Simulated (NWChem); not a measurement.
SiNH₃Cl₂: single-point calculation (part 1 of 2)

The run: single-point calculation of SiNH₃Cl₂. Method and program: M11-L/MINI, RKS (NWChem 7.3.0).

The geometry comes from this level: PBE0-D4/def2-TZVP.

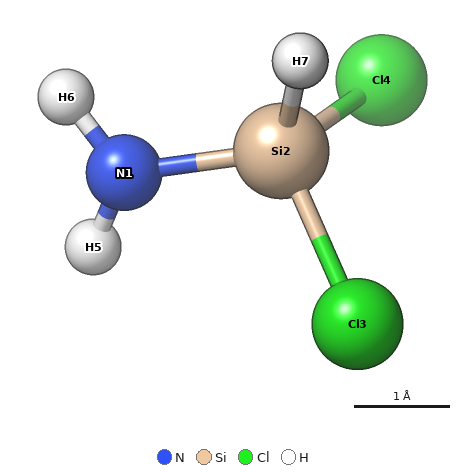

Fig. 1: The structure as given in the input (ball-and-stick view, seen at a tilt; atoms are numbered from 1 in the order of the input). Bond lengths as drawn: Cl–Si 2.04 to 2.06 Å, H–N 1.01 Å, H–Si 1.47 Å and N–Si 1.69 Å.

**Input file**
```
start cl2h3nsi
memory 2200 mb
geometry units angstroms noautoz
  N    -0.051800    1.099600   -0.066300
  Si    0.221700   -0.569500   -0.034800
  Cl    0.681000   -1.079600    1.887200
  Cl   -1.383000   -1.725700   -0.595200
  H    -0.591000    1.544900    0.658900
  H    -0.138200    1.580900   -0.947500
  H     1.322600   -0.918600   -0.947800
end
basis spherical bse
  * library MINI
end
dft
  xc m11-l
  grid medium
  mulliken
end
task dft energy
```

Launch command:
```bash
nwchem cl2h3nsi.nw > cl2h3nsi.out
```

**What the program printed**
```
Northwest Computational Chemistry Package (NWChem) 7.3.0
             --------------------------------------------------------

           Job information
           ---------------

    nwchem branch   = 7.3.0
    use scalapack   = T
    input           = cl2h3nsi.nw
    prefix          = cl2h3nsi.
    data base       = ./cl2h3nsi.db
    status          = startup
    nproc           =        1

           Memory information
           ------------------

    heap     =     72089598 doubles =      550.0 Mbytes
    stack    =     72089595 doubles =      550.0 Mbytes
    global   =    144179200 doubles =     1100.0 Mbytes (distinct from heap & stack)
    total    =    288358393 doubles =     2200.0 Mbytes
    verify   = yes
    hardfail = no

           Directory information
           ---------------------

  0 permanent = .
  0 scratch   = .

                                NWChem Input Module
                                -------------------

 Scaling coordinates for geometry "geometry" by  1.889725989
 (inverse scale =  0.529177249)

 C1  symmetry detected

                             Geometry "geometry" -> ""
                             -------------------------

 Output coordinates in angstroms (scale by  1.889725989 to convert to a.u.)

  No.       Tag          Charge          X              Y              Z
 ---- ---------------- ---------- -------------- -------------- --------------
    1 N                    7.0000     1.89589956     0.20109893    -0.32694672
    2 Si                  14.0000     0.38969070     0.00428858     0.41755974
    3 Cl                  17.0000    -0.76806118     1.60036271    -0.10912845
    4 Cl                  17.0000    -0.63821189    -1.68939689    -0.13085113
    5 H                    1.0000     1.95866457     0.50628763    -1.28499900
    6 H                    1.0000     2.66748377    -0.39475360    -0.07151441
    7 H                    1.0000     0.55352712    -0.06568569     1.87895697

      Atomic Mass
      -----------

      N                 14.003070
      Si                27.976930
      Cl                34.968850
      H                  1.007825

 Effective nuclear repulsion energy (a.u.)     277.9558195801

            Nuclear Dipole moment (a.u.)
            ----------------------------
        X                 Y               Z
 ---------------- ---------------- ----------------
    -0.0000000000    -0.0000000000    -0.0000000000

            XYZ format geometry
            -------------------
     7
 geometry
 N                     1.89589956     0.20109893    -0.32694672
 Si                    0.38969070     0.00428858     0.41755974
 Cl                   -0.76806118     1.60036271    -0.10912845
 Cl                   -0.63821189    -1.68939689    -0.13085113
 H                     1.95866457     0.50628763    -1.28499900
 H                     2.66748377    -0.39475360    -0.07151441
 H                     0.55352712    -0.06568569     1.87895697

 ==============================================================================
                                internuclear distances
 ------------------------------------------------------------------------------
       center one      |      center two      | atomic units |  angstroms
 ------------------------------------------------------------------------------
    2 Si               |   1 N                |     3.19676  |     1.69165
    3 Cl               |   2 Si               |     3.85673  |     2.04089
    4 Cl               |   2 Si               |     3.88471  |     2.05570
    5 H                |   1 N                |     1.90379  |     1.00744
    6 H                |   1 N                |     1.90444  |     1.00778
    7 H                |   2 Si               |     2.78209  |     1.47222
 ------------------------------------------------------------------------------
                         number of included internuclear distances:          6
 ==============================================================================

 ==============================================================================
                                 internuclear angles
 ------------------------------------------------------------------------------
        center 1       |       center 2       |       center 3       |  degrees
 ------------------------------------------------------------------------------
    2 Si               |   1 N                |   5 H                |   120.61
    2 Si               |   1 N                |   6 H                |   120.09
    5 H                |   1 N                |   6 H                |   111.87
    1 N                |   2 Si               |   3 Cl               |   107.49
    1 N                |   2 Si               |   4 Cl               |   115.07
    1 N                |   2 Si               |   7 H                |   110.08
    3 Cl               |   2 Si               |   4 Cl               |   106.97
    3 Cl               |   2 Si               |   7 H                |   110.88
    4 Cl               |   2 Si               |   7 H                |   106.34
 ------------------------------------------------------------------------------
                            number of included internuclear angles:          9
 ==============================================================================

 Summary of "ao basis" -> "" (spherical)
 ------------------------------------------------------------------------------
       Tag                 Description            Shells   Functions and Types
 ---------------- ------------------------------  ------  ---------------------
 *                            MINI                    on all atoms

                                 NWChem DFT Module
                                 -----------------

                      Basis "ao basis" -> "ao basis" (spherical)
                      -----
  [basis functions not shown]

 Summary of "ao basis" -> "ao basis" (spherical)
 ------------------------------------------------------------------------------
       Tag                 Description            Shells   Functions and Types
 ---------------- ------------------------------  ------  ---------------------
 N                            MINI                   3        5   2s1p
 Si                           MINI                   5        9   3s2p
 Cl                           MINI                   5        9   3s2p
 H                            MINI                   1        1   1s

 Summary of "ao basis" -> "ao basis" (spherical)
 ------------------------------------------------------------------------------
       Tag                 Description            Shells   Functions and Types
 ---------------- ------------------------------  ------  ---------------------
 N                            MINI                   3        5   2s1p
 Si                           MINI                   5        9   3s2p
 Cl                           MINI                   5        9   3s2p
 H                            MINI                   1        1   1s

  int_init: cando_txs set to always be  F
  Caching 1-el integrals

            General Information
            -------------------
          SCF calculation type: DFT
          Wavefunction type:  closed shell.
          No. of atoms     :     7
          No. of electrons :    58
           Alpha electrons :    29
            Beta electrons :    29
          Charge           :     0
          Spin multiplicity:     1
          Use of symmetry is: off; symmetry adaption is: off
          Maximum number of iterations:  50
          AO basis - number of functions:    35
                     number of shells:    21
          Convergence on energy requested:  1.00D-06
          Convergence on density requested:  1.00D-05
          Convergence on gradient requested:  5.00D-04

              XC Information
              --------------
                        M11-L Method XC Functional
                         M11-L gradient correction  1.000
                       M11-L Correlation Potential  1.000

             Grid Information
             ----------------
          Grid used for XC integration:  medium
          Radial quadrature: Mura-Knowles
          Angular quadrature: Lebedev.
          Tag              B.-S. Rad. Rad. Pts. Rad. Cut. Ang. Pts.
          ---              ---------- --------- --------- ---------
          N                   0.65       49           9.0       434
          Si                  1.10       88           8.0       590
          Cl                  1.00       88          10.0       590
          H                   0.35       45          11.0       434
          Grid pruning is: on
          Number of quadrature shells:   448
          Spatial weights used:  Erf1

          Convergence Information
          -----------------------
          Convergence aids based upon iterative change in
          total energy or number of iterations.
          Levelshifting, if invoked, occurs when the
          HOMO/LUMO gap drops below (HL_TOL):  1.00D-02
          DIIS, if invoked, will attempt to extrapolate
          using up to (NFOCK): 10 stored Fock matrices.

                    Damping( 0%)  Levelshifting(0.5)       DIIS
                  --------------- ------------------- ---------------
          dE  on:    start            ASAP                start
          dE off:    2 iters         50 iters            50 iters

      Screening Tolerance Information
      -------------------------------
          Density screening/tol_rho:  1.00D-10
          AO Gaussian exp screening on grid/accAOfunc:  14
          CD Gaussian exp screening on grid/accCDfunc:  20
          XC Gaussian exp screening on grid/accXCfunc:  20
          Schwarz screening/accCoul:  1.00D-08

      Superposition of Atomic Density Guess
      -------------------------------------

 Sum of atomic energies:       -1257.35131475

      Non-variational initial energy
      ------------------------------

 Total energy =   -1258.698413
 1-e energy   =   -2293.304930
 2-e energy   =     756.650697
 HOMO         =      -0.331320
 LUMO         =       0.127814

   Time after variat. SCF:      0.1

     ---------------------------------------------
      Total Density - Mulliken Population Analysis
     ---------------------------------------------

    Atom       Charge   Shell Charges
 -----------   ------   -------------------------------------------------------
    1 N    7     8.20   1.99  1.67  4.54
    2 Si  14    12.39   2.00  2.00  0.99  5.95  1.45
    3 Cl  17    17.51   2.00  2.00  1.93  5.99  5.60
    4 Cl  17    17.54   2.00  2.00  1.93  5.99  5.62
    5 H    1     0.62   0.62
    6 H    1     0.61   0.61
    7 H    1     1.14   1.14
   Time prior to 1st pass:      0.1

 Grid_pts file          = ./cl2h3nsi.gridpts.0
 Record size in doubles =  12289        No. of grid_pts per rec  =   3070
 Max. records in memory =     96        Max. recs in file   = *********

           Memory utilization after 1st SCF pass:
           Heap Space remaining (MW):       37.35            37354702
          Stack Space remaining (MW):       72.09            72089212

   convergence    iter        energy       DeltaE   RMS-Dens  Diis-err    time
 ---------------- ----- ----------------- --------- --------- ---------  ------
 d= 0,ls=0.0,diis     1  -1259.4318896126 -1.54D+03  4.79D-02  2.42D-01     0.5
 d= 0,ls=0.0,diis     2  -1259.4654051732 -3.35D-02  2.03D-02  9.60D-02     0.8
 d= 0,ls=0.0,diis     3  -1259.4865419395 -2.11D-02  5.74D-03  1.03D-02     1.1
 d= 0,ls=0.0,diis     4  -1259.4879299690 -1.39D-03  2.27D-03  2.04D-03     1.4
 d= 0,ls=0.0,diis     5  -1259.4883421698 -4.12D-04  1.99D-04  4.42D-06     1.6
  Resetting Diis
 d= 0,ls=0.0,diis     6  -1259.4883435712 -1.40D-06  3.25D-05  2.21D-07     1.9
 d= 0,ls=0.0,diis     7  -1259.4883436333 -6.21D-08  2.10D-06  3.43D-10     2.2

         Total DFT energy =    -1259.488343633348
      One electron energy =    -2292.438888440488
           Coulomb energy =      839.837990079380
    Exchange-Corr. energy =      -84.843264852294
 Nuclear repulsion energy =      277.955819580054

 Numeric. integr. density =       57.999997887004

     Total iterative time =      2.1s

                       DFT Final Molecular Orbital Analysis
                       ------------------------------------

 Vector    1  Occ=2.000000D+00  E=-1.011999D+02
              MO Center= -7.7D-01,  1.6D+00, -1.1D-01, r^2= 3.2D-03
   Bfn.  Coefficient  Atom+Function         Bfn.  Coefficient  Atom+Function
  ----- ------------  ---------------      ----- ------------  ---------------
    15      0.987929  3 Cl s                 16      0.045271  3 Cl s

 Vector    2  Occ=2.000000D+00  E=-1.011845D+02
              MO Center= -6.4D-01, -1.7D+00, -1.3D-01, r^2= 3.2D-03
   Bfn.  Coefficient  Atom+Function         Bfn.  Coefficient  Atom+Function
  ----- ------------  ---------------      ----- ------------  ---------------
    24      0.987932  4 Cl s                 25      0.045265  4 Cl s

 Vector    3  Occ=2.000000D+00  E=-6.629554D+01
              MO Center=  3.9D-01,  4.3D-03,  4.2D-01, r^2= 4.7D-03
   Bfn.  Coefficient  Atom+Function         Bfn.  Coefficient  Atom+Function
  ----- ------------  ---------------      ----- ------------  ---------------
     6      0.989421  2 Si s                  7      0.041649  2 Si s

 Vector    4  Occ=2.000000D+00  E=-1.440336D+01
              MO Center=  1.9D+00,  2.0D-01, -3.3D-01, r^2= 2.0D-02
   Bfn.  Coefficient  Atom+Function         Bfn.  Coefficient  Atom+Function
  ----- ------------  ---------------      ----- ------------  ---------------
     1      0.990613  1 N  s                  2      0.055404  1 N  s

 Vector    5  Occ=2.000000D+00  E=-9.836109D+00
              MO Center= -7.7D-01,  1.6D+00, -1.1D-01, r^2= 6.4D-02
   Bfn.  Coefficient  Atom+Function         Bfn.  Coefficient  Atom+Function
  ----- ------------  ---------------      ----- ------------  ---------------
    16      1.031879  3 Cl s                 15     -0.296634  3 Cl s

 Vector    6  Occ=2.000000D+00  E=-9.822576D+00
              MO Center= -6.4D-01, -1.7D+00, -1.3D-01, r^2= 6.4D-02
   Bfn.  Coefficient  Atom+Function         Bfn.  Coefficient  Atom+Function
  ----- ------------  ---------------      ----- ------------  ---------------
    25      1.031867  4 Cl s                 24     -0.296633  4 Cl s
```

Timing: the NWChem run behind this (7 atoms in its input) needed 2.7 s (wall time) on one thread of Intel Xeon Platinum 8581C (Emerald Rapids). The host was shared, so the time is rough.
